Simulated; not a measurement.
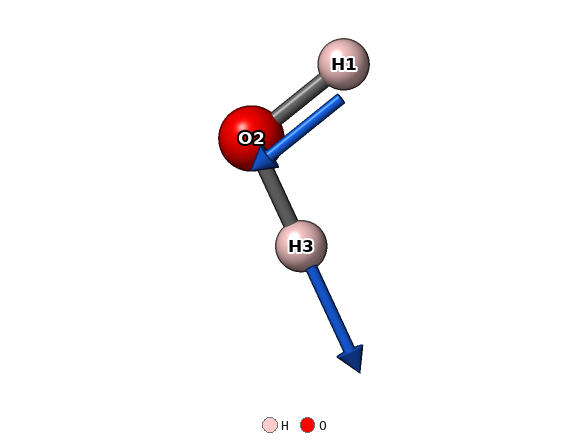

The arrows show one normal mode. Harmonic vibrations computed with RKS PBE0-D4/def2-TZVP at a stationary point of the same level.

> Describe the motion.

Mostly out-of-phase stretching of 2 O–H bonds.

> At what wavenumber does it lie?

3960 cm⁻¹; it is mode 3 of 3 counted from the lowest.

The PBE0-D4/def2-TZVP vibrational analysis behind this (3 atoms in its input) took 0.95 s of wall time on 4 threads of AMD EPYC 7R13. The host was shared, so the time is rough. The program was a development build.
